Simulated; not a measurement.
# Te2Mo (2H monolayer): band gap by G0W0 on PBEsol, part 2 of 2

Aim: the quasiparticle gap of Te2Mo (2H monolayer), starting from PBEsol.

PBEsol, then G0W0 on it, plane waves, PAW. Known limits of the many-body steps: not at the basis limit; coarse mesh for a sheet; no spin-orbit coupling.

So far. Step 3 (Bands along the symmetry lines): The gap is indirect, with the least direct gap 0.11 eV higher.

## Step 4: One-shot GW

Now the one-shot GW correction: screening in the RPA, then the self-energy of the levels asked for.

This step: G0W0 on PBEsol, plane waves, PAW.

Input file input.yaml:

```yaml
crystal:
  lattice:
    - [3.444357272, 0.0, 0.0]
    - [-1.722178636, 2.9829008973, 0.0]
    - [0.0, 0.0, 30.5]
  atoms:
    - { symbol: Mo, position: [0.3333333333, 0.6666666667, 0.5] }
    - { symbol: Te, position: [0.6666666667, 0.3333333333, 0.5595307511] }
    - { symbol: Te, position: [0.6666666667, 0.3333333333, 0.4404692489] }
  periodic: [true, true, false]
kpoints:
  mp_grid: { grid: [9, 9, 1] }
hamiltonian:
  xc: pbesol
scf:
  occupations: { method: fixed }
  convergence: { dr2_threshold: 1.0e-10 }
gw:
  n_empty_bands: 416
  ecut_chi: 70.0
  qp_bands: [v2, c2]
  qp_kpoints: band_edges
  screening: { model: contour_deformation }
```

Started as:

```sh
$ dft run input.yaml --threads 3 --pin off --max-ram 92160MiB --backend cuda --events-out ev --progress --plain --runs-dir out --devices 1 --max-vram 13GiB
```

Numbers of over 12 decimals in the logs are rounded to 6 here.

The program printed:

```text
GPUs: using 1 of 1 available (devices: 1).
[...]
GPU FFT provider: cuFFT
GPU libraries: cuBLAS 13.8.2, cuFFT 12.4.0, cuSOLVER 12.3.4
Crystal: 3 atoms, lattice volume = 313.362 Å³
Basis set: ecut = 420 eV, 6089 PW (Γ)
Bands: 28, of which v1, the nominal top of the filled ones, is band 23 counted from 1 (22 counted from 0)
Symmetry: 12 space group operations
[...]
k-points: 12 of 81 (time reversal used)
[...]
GPU buffer pool allocated for 124416 grid points (all kernels)
[...]
SCF iter   1: F=—  HF=-18701.257738 eV  |F-HF|=—  |Δ(HF+E_count)|=         —  Δρ=2.88e-3  dr2=1.58e-2  ethr=1.77e-3  ⟨swp⟩=7.5  Hψ=1646  notcnv=0  defer=35
[...]
SCF iter  10: F=-18701.262628 eV  HF=-18701.262628 eV  |F-HF|=7.28e-11  |Δ(HF+E_count)|=  2.04e-10  Δρ=9.68e-8  dr2=5.00e-11  ethr=1.00e-12  ⟨swp⟩=17.2  Hψ=2449  notcnv=0
SCF 1 converged in 10 iterations: F = -18701.262628 eV  dr2 = 5.00e-11
[...]
the band table was solved once the SCF had ended and its energy, with any forces and stress, was formed, with the checks that follow a solve (2117 applications of the Hamiltonian). They found nothing against the state; the energy, forces and stress were not computed again (output.eigenvalues in the input reference)
[...]
NSCF: frozen V_eff on 12 k-points
G₀W₀ screening: q 1/12
[... further progress lines ...]
[...]
SCF converged after 10 iterations
Free energy (F): -18701.262628 eV
[...]
Internal energy: -18701.262628 eV  (E = F + TS)
E sigma→0 (E₀):  -18701.262628 eV
Fermi energy:    -4.885409 eV
[...]
--- Band table (eV; the first three rows and the last of 12) ---
  k-point 0: bands = [... 19 lower, -6.4587, -5.6452, -5.6452, -5.5894, -1.4536 (-1.4536°), -1.4536 (-1.4536°), -1.1586, -1.1586, ... 1 higher]
  k-point 1: bands = [... 19 lower, -6.3016, -5.8788, -5.6051, -5.5806, -2.1561, -2.1473, -1.5567 (-1.5567°), -1.3282, ... 1 higher]
  k-point 2: bands = [... 19 lower, -6.3838, -5.9880, -5.8796, -5.7269, -3.2616, -2.5790, -2.3196, -1.1237, ... 1 higher]
  k-point 11: bands = [... 19 lower, -8.0621, -7.8258, -6.7348, -4.8854, -3.5641, -3.1097, -2.1100, -0.4687, ... 1 higher]
  ° read free of the cell's end (the report's vacuum.weakly_bound_levels)
--- G₀W₀: contour deformation, 7 samples at zero and on the imaginary axis and 2 off it, 81 q-points, 416 empty bands' worth ---
  eigenvalues of the whole cell's RPA ε∞ on this k-mesh (on a slab, of 1 + 4πα/V) = 1.1997, 5.1622, 5.1622; static W/v taken at q = 0 is 0.400922
  gw.qp_kpoints: band_edges: 10 of 12 stored k-points solved, in 1 pass; an edge of the gap read off the rows below is read off those points alone
    valence top: of the k-points left out ik 5 came nearest to being solved in a further pass, in band 23 (counted from 1, as in the quasiparticle table): it holds the edge there only if its correction is more favourable than any solved in that band by at least 0.646 eV; those differ by 0.257 eV
    conduction bottom: of the k-points left out ik 5 came nearest to being solved in a further pass, in band 24 (counted from 1, as in the quasiparticle table): it holds the edge there only if its correction is more favourable than any solved in that band by at least 0.503 eV; those differ by 0.224 eV
    ik  band        ε_KS         Σx   Σc(E_QP)       V_xc       Z   E_QP_lin       E_QP  E_QP is
     1    22     -5.6051   -17.9360     1.0639   -16.8284  0.7220    -5.6488    -5.6488  root
     1    23     -5.5806   -17.9902     0.8721   -17.1700  0.6993    -5.5288    -5.5286  root
     1    24     -2.1561   -12.2808    -3.8601   -16.6611  0.6894    -1.6266    -1.6359  root
     1    25     -2.1473   -12.8814    -3.7379   -17.2351  0.7170    -1.5120    -1.5315  root
     2    22     -5.8796   -19.0606     1.3343   -17.8038  0.6910    -5.8023    -5.8020  root
     2    23     -5.7269   -18.3478     0.9634   -17.4635  0.6954    -5.6479    -5.6477  root
     2    24     -3.2616   -12.6651    -3.6086   -16.8468  0.7128    -2.6744    -2.6884  root
     2    25     -2.5790   -13.4254    -3.7637   -17.8769  0.7208    -1.8700    -1.8913  root
     3    22     -5.9761   -17.8190     1.1181   -16.7388  0.6898    -5.9382    -5.9381  root
     3    23     -5.3591   -18.1764     0.9971   -17.1844  0.7129    -5.3539    -5.3539  root
     3    24     -3.4012   -13.4726    -3.8051   -17.9111  0.7031    -2.7504    -2.7678  root
     3    25     -2.9354   -14.3923    -3.6697   -18.6897  0.6998    -2.2873    -2.3077  root
     4    22     -5.7828   -16.8719     1.0645   -15.7271  0.7072    -5.8633    -5.8631  root
     4    23     -5.0135   -16.9748     0.8968   -15.9687  0.7313    -5.1232    -5.1228  root
     4    24     -3.2086   -15.8701    -3.8768   -20.4912  0.6892    -2.4381    -2.4643  root
     4    25     -3.0844   -14.1643    -4.1968   -19.0340  0.6887    -2.3868    -2.4114  root
     6    22     -5.8775   -16.6758     1.4308   -14.9952  0.7263    -6.1295    -6.1272  root
     6    23     -5.4208   -18.8417     0.9675   -17.9668  0.6998    -5.3285    -5.3282  root
     6    24     -3.5749   -12.9353    -3.4415   -16.9604  0.7145    -2.9785    -2.9913  root
     6    25     -2.8669   -14.0550    -3.9233   -18.6062  0.6955    -2.2165    -2.2390  root
     7    22     -6.4089   -17.3562     1.7128   -15.4326  0.7077    -6.6216    -6.6196  root
     7    23     -5.1739   -17.7776     0.7927   -17.0037  0.7114    -5.1552    -5.1551  root
     7    24     -3.4174   -13.7810    -3.6486   -18.0611  0.7044    -2.7693    -2.7859  root
     7    25     -2.9792   -15.4518    -4.2524   -20.4314  0.6818    -2.2205    -2.2521  root
     8    22     -6.3864   -16.4452     1.4692   -14.7820  0.7044    -6.5831    -6.5803  root
     8    23     -5.0506   -17.1791     0.6763   -16.4895  0.7159    -5.0640    -5.0639  root
     8    24     -3.2393   -15.5062    -3.9770   -20.2101  0.6881    -2.4870    -2.5124  root
     8    25     -2.8368   -14.9764    -4.3064   -19.9737  0.6796    -2.1139    -2.1459  root
     9    22     -6.1566   -17.0301     1.6221   -15.1588  0.7180    -6.4084    -6.4059  root
     9    23     -5.2501   -18.3669     0.7486   -17.7177  0.7004    -5.1510    -5.1507  root
     9    24     -3.5601   -13.2223    -3.4414   -17.2494  0.7116    -2.9615    -2.9744  root
     9    25     -2.9211   -15.5868    -4.3609   -20.6835  0.6787    -2.1517    -2.1853  root
    10    22     -6.5952   -17.8584     1.8540   -15.8158  0.6986    -6.7855    -6.7838  root
    10    23     -5.0674   -17.8929     0.4897   -17.5088  0.7022    -4.9620    -4.9617  root
    10    24     -3.3669   -15.0038    -3.8611   -19.5564  0.6933    -2.6539    -2.6755  root
    10    25     -2.8251   -12.9427    -3.7663   -17.3626  0.7169    -2.1531    -2.1716  root
    11    22     -6.7348   -18.4373     1.9519   -16.3387  0.6901    -6.8827    -6.8815  root
    11    23     -4.8854   -18.0851     0.3003   -17.9321  0.7010    -4.7387    -4.7382  root
    11    24     -3.5641   -15.3242    -3.7818   -19.8187  0.6954    -2.8308    -2.8514  root
    11    25     -3.1097   -12.9047    -3.6755   -17.2361  0.7197    -2.4369    -2.4538  root
```

Wall time 1.8 min (1 × NVIDIA H100 80GB HBM3 (shared by 6 runs) with 3 threads of AMD EPYC 7R13 (Zen 3), shared host); peak memory 2.2 GiB.

This step gave:

```
bands summed                                 : 439
plane waves in the screening matrix          : 431
q-points in the mesh                         : 81
G0W0 gap on the mesh                         : 1.747 eV
k of the valence top                         : 0.3333, 0.3333, 0
k of the conduction bottom                   : 0.1111, 0.2222, 0
starting gap on the mesh                     : 1.310 eV
Z at the valence top                         : 0.7010
Z at the conduction bottom                   : 0.7145
least direct G0W0 gap on the computed points : 1.887 eV
```

The gap on the mesh goes from 1.31 eV to 1.75 eV, a correction of +0.44 eV. Between the two edge states, bare exchange in place of the xc potential would open the gap by 4.18 eV, and correlation takes back 3.74 eV. The start differs from the 1.21 eV found before because this mesh misses an edge.

Limits: finite bands, cutoff and mesh; coarse mesh for a sheet; no spin-orbit coupling. v1 is the top filled band, c1 the lowest empty one. The levels before and after the correction (eV, zero at the valence-band top of each column):

```tsv
	conduction bottom	valence top
Kohn-Sham	1.31	0.00
G0W0	1.75	0.00
```

```tsv
	level	occupation	energy (eV)
Kohn-Sham	(0.111 0.222 0) v2	2	-0.992
Kohn-Sham	(0.111 0.222 0) v1	2	-0.535
Kohn-Sham	(0.111 0.222 0) c1	0	1.310
Kohn-Sham	(0.111 0.222 0) c2	0	2.019
Kohn-Sham	(0.333 0.333 0) v2	2	-1.849
Kohn-Sham	(0.333 0.333 0) v1	2	0.000
Kohn-Sham	(0.333 0.333 0) c1	0	1.321
Kohn-Sham	(0.333 0.333 0) c2	0	1.776
G0W0	(0.111 0.222 0) v2	2	-1.389
G0W0	(0.111 0.222 0) v1	2	-0.590
G0W0	(0.111 0.222 0) c1	0	1.747
G0W0	(0.111 0.222 0) c2	0	2.499
G0W0	(0.333 0.333 0) v2	2	-2.143
G0W0	(0.333 0.333 0) v1	2	0.000
G0W0	(0.333 0.333 0) c1	0	1.887
G0W0	(0.333 0.333 0) c2	0	2.284
```

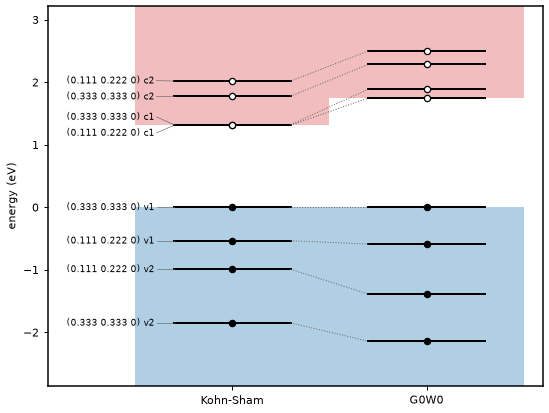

Levels before and after the correction. Shaded: valence and conduction bands. Filled marks are occupied levels, open marks empty ones.

The parts of the quasiparticle energy at the two band edges (eV; QP = start + Σx + Σc − Vxc):

```tsv
run	edge	start	Σx	Σc	Vxc	Z	QP
G0W0	valence top	-4.89	-18.09	0.30	-17.93	0.70	-4.74
G0W0	conduction bottom	-3.57	-12.94	-3.44	-16.96	0.71	-2.99
```

The mesh misses an edge: the PBEsol gap is 1.31 eV on it and 1.21 eV over path and its own mesh together. Taking the shift of +0.44 eV as rigid gives 1.64 eV for the zone.

## Step 5: What spin-orbit coupling does to the gap

The many-body steps leave out spin-orbit coupling, so its effect is taken from a two-component run, with twice the bands.

This step: DFT, PBEsol with spin-orbit coupling, plane waves, PAW.

input.yaml, the sections that differ from step 4:

```yaml
kpoints:
  mp_grid: { grid: [6, 6, 1] }
  band_path:
    path:
      - [0.0, 0.0, 0.0]
      - [0.5, 0.0, 0.0]
      - [0.3333333333, 0.3333333333, 0.0]
      - [0.2, 0.2, 0.0]
    npoints: 1
scf:
  occupations: { method: fermi_dirac, width: 0.02 }
  n_extra_bands: 10
magnetization:
  noncollinear: true
  spin_orbit: true
output:
  eigenvalues: true
  forces: true
  stress: true
# crystal, hamiltonian: as in step 4
# gw: removed
```

The program printed:

```text
[...]
GPUs: using 1 of 1 available (devices: 1).
[...]
non-collinear run that drives no moment, with spin-orbit: no starting moment large enough to seed its density (crystal.atoms[].spin), no starting occupations that ask for one, no magnetisation constraint and no magnetic field, so the semilocal B_xc is pinned to zero
[...]
GPU FFT provider: cuFFT
GPU libraries: cuBLAS 13.8.2, cuFFT 12.4.0, cuSOLVER 12.3.4
Crystal: 3 atoms, lattice volume = 313.362 Å³
Basis set: ecut = 420 eV, 6089 PW (Γ), exchange–correlation on 48×48×432 points (8 copies of the dense FFT grid, shifted against one another)
Bands: 56, of which v1, the nominal top of the filled ones, is band 46 counted from 1 (45 counted from 0)
Symmetry: 12 space group operations + 12 with time reversal
[...]
k-points: 7 of 36 (time reversal used)
Projection manifold: j_resolved (fully-relativistic pseudo-atomic orbitals)
[...]
GPU buffer pool allocated for 124416 grid points (all kernels)
[...]
SCF iter   1: F=—  HF=-18708.448440 eV  |F-HF|=—  |Δ(HF+E_count)|=         —  Δρ=2.39e-2  dr2=2.41e0  dr2_m=0.00e0 (ungated)  ethr=3.10e-3  |M|=0.00e0 ∫|m|=0.00e0 μB  |m|>n=0.0e0 m-floor=0.0e0 τ_xc=0.0e0  β_m=0.30  ⟨swp⟩=19.0  Hψ=3082  notcnv=0
[...]
spin=Noncollinear: Resta preconditioning applied to the charge; magnetization (m_x, m_y, m_z) channels mix plain (no charge-response kernel on spin).
[...]
concurrent solve slots: 2 of 3 are kept, ahead of what memory takes: no pass of the eigensolver takes more rounds on 2
[...]
SCF converged after 9 iterations
Magnetization: |M| = 0.0000 μB,  M = (+0.0000, +0.0000, +0.0000) μB
Absolute magnetization: 0.0000 μB (∫|m|)
  site 0: m = (+0.0000, +0.0000, +0.0000) μB, |m| = 0.0000 μB  (R = 1.11 Å)
  site 1: m = (+0.0000, +0.0000, +0.0000) μB, |m| = 0.0000 μB  (R = 1.11 Å)
  site 2: m = (+0.0000, +0.0000, +0.0000) μB, |m| = 0.0000 μB  (R = 1.11 Å)
Free energy (F): -18707.703955 eV
[...]
Internal energy: -18707.703955 eV  (E = F + TS)
E sigma→0 (E₀):  -18707.703955 eV
Fermi energy:    -4.207900 eV
[...]
--- Forces (eV/Å), atoms counted from 1 ---
  atom   1  Mo     0.00000000    -0.00000000     0.00000000
  atom   2  Te    -0.00000000     0.00000000     0.10090041
  atom   3  Te    -0.00000000     0.00000000    -0.10090041
  max |Σ_I F_I| component: 4.63e-18 eV/Å
--- 2D stress c σ (N/m, compression-positive) ---
        1.806095       0.000000       0.000000
        0.000000       1.806095       0.000000
        0.000000       0.000000       0.000000
  P = ½ c Tr σ = 1.8061 N/m
--- Band table (eV; the first three rows and the last of 7) ---
  k-point 0: bands = [... 42 lower, -5.5163, -5.5163, -5.4811, -5.4811, -1.8094 (-1.8094°), -1.8094 (-1.8094°), -1.4928 (-1.4928°), -1.4928 (-1.4928°), ... 6 higher]
  k-point 1: bands = [... 42 lower, -5.7040, -5.7040, -5.5282, -5.5282, -2.8303, -2.8303, -2.5223, -2.5223, ... 6 higher]
  k-point 2: bands = [... 42 lower, -5.9571, -5.9571, -5.3199, -5.3199, -3.3837, -3.3837, -2.9296, -2.9296, ... 6 higher]
  k-point 6: bands = [... 42 lower, -6.7380, -6.7106, -4.9717, -4.7561, -3.5734, -3.5352, -3.1232, -3.0524, ... 6 higher]
  ° read free of the cell's end (the report's vacuum.weakly_bound_levels)
```

Run time: 12 s. Hardware: 1 × NVIDIA H100 80GB HBM3 (shared by 6 runs) with 3 threads; peak memory 1.1 GiB; 12 s of CPU time.

Numbers from this step:

| Quantity | Value |
| --- | --- |
| gap | 1.092 eV |
| valence top at | K |
| conduction bottom at | k = (0.200, 0.200, 0.000) |
| least direct gap | 1.183 eV |
| cell height | 30.50 Å |
| thickness between outer atoms | 3.631 Å |
| ionisation potential (top face) | 4.756 eV |
| electron affinity (top face) | 3.664 eV |

The gap stands −0.12 eV against PBEsol.

With spin-orbit coupling the PBEsol gap goes from 1.208 eV to 1.092 eV, a change of −0.117 eV, read at the same corners and edge points and on the mesh. Added to the G0W0 gap, 1.645 eV (1.747 eV on the mesh, less 0.102 eV for edges off it), it gives 1.528 eV.

## Step 6: Results

| Item | Value |
| --- | --- |
| PBEsol gap | 1.21 eV, indirect |
| G0W0 gap on the mesh | 1.75 eV, from k = (0.333, 0.333, 0.000) to k = (0.111, 0.222, 0.000) |
| G0W0 gap over the zone (rigid shift) | 1.64 eV |
| with the spin-orbit change | 1.53 eV |
| GW settings | 9×9×1 mesh, 416 empty bands, screening to 70 eV |
| known limits | not at the basis limit; coarse mesh for a sheet |

What this shows: G0W0 changes the gap by +0.44 eV, from 1.31 eV to 1.75 eV on the mesh: the valence edge shifts by +0.15 eV and the conduction edge by +0.58 eV on the run's own scale; in a sheet such absolute shifts are far from their band limit. Z is 0.70 and 0.71 at the edges, as usual for well-defined quasiparticles. The GW step took 1.8 min, about 15 times the 7.1 s of the PBEsol step. The run is at finite bands, cutoff and mesh; with a second rung (189 bands and 38 eV gave 1.72 eV, 439 bands and 70 eV 1.75 eV), a line in one over the bands estimates the limit at 1.77 eV on this mesh. Against experiment, by G0W0@PBEsol with the spin-orbit change: the direct gap of 1.75 eV lies +0.40 eV from the measured 1.352 ± 0.003 eV (electronic, 4 K, encapsulated, 2019); the direct gap of 1.75 eV lies +0.58 eV from the measured 1.175 eV (exciton, 4 K, encapsulated, 2019); the gap of 1.53 eV lies −0.37 eV from the measured 1.9 eV (electronic, 9 K, on HOPG, 2023); the direct gap of 1.75 eV lies +0.65 eV from the measured 1.1 eV (exciton, 300 K, on SiO2/Si, 2016). An exciton line or allowed optical edge lies below the quasiparticle gap by the binding energy; a forbidden edge can push the onset above it. The computed sheet is free-standing; a substrate or cover screens it further and lowers both gap and binding, while the exciton line moves little. The step to the limit would move the fundamental gap by +0.02 eV. The calculation has static nuclei and no excitons; a measured gap holds zero-point and thermal motion, which mostly lowers it. The mesh in the plane is coarse for a sheet; gap and any exciton binding can still move on denser ones.

[Paths, hosts, dates, memory and timing lines, banners, echoed tables and standing remarks are left out of the program output.]

[Logs are printed without paths, hosts, clocks, repeated set-up lines and the standing remarks that a program may print on its own settings, such as how far it seeks lower states.]

[Runs of the session that timed out or met a known fault of the program may be left out.]

[Cells called generated may have been cut or substituted from an entry of the Crystallography Open Database or the Materials Project.]

[Hosts, paths, dates, database ids (printed as entryN), source tags and the programs' standing remarks are cut or masked in the printed files.]
